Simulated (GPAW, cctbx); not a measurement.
# YPt₃: does the functional change the density? PBE, LDA and revPBE

YPt₃ (space group Pm3̄m, No. 221), a = 4.121 Å. The same cell was run with PBE, LDA and revPBE in GPAW, and the bars show how far three structure factors of the conventional cell lie from those by PBE. The geometry is the one relaxed with PBE. Core electrons are frozen as in free atoms.

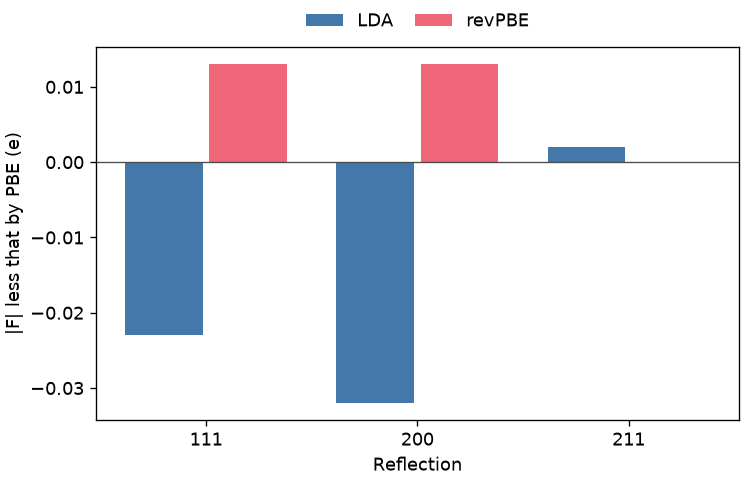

```
functional  F(111) (e)  F(200) (e)  F(211) (e)
       PBE     225.924     216.824      31.948
       LDA     225.901     216.792      31.950
    revPBE     225.937     216.837      31.948
```

The largest difference is −0.032 e, by LDA on 200. For comparison, bonding itself changes |F| of 200 by −0.507 e with PBE, so the choice of functional is a small correction to it. The run says nothing on whether this crystal structure is the stable one.

Values given without a source come from calculations.

What the underlying runs cost (YPt3), on shared hosts:

| program | run | level | atoms | k-mesh | cutoff | hardware | runs | wall time |
| --- | --- | --- | --- | --- | --- | --- | --- | --- |
| GPAW | SCF and density | PBE | 4 | 6×6×6 | 450 eV | 4 MPI ranks of Arm Neoverse N1 | 1 | 21 s |
| cctbx | structure factors | – | – | – | – | 1 thread of Arm Neoverse N1 | 2 | 0.39 to 0.45 s each |
| GPAW | SCF and density | LDA | 4 | 6×6×6 | 450 eV | 4 MPI ranks of Arm Neoverse N1 | 1 | 19 s |
| GPAW | SCF and density | revPBE | 4 | 6×6×6 | 450 eV | 4 MPI ranks of Arm Neoverse N1 | 1 | 20 s |

Each time is that of one step. Some steps read the files of earlier runs, which need not all be listed here.
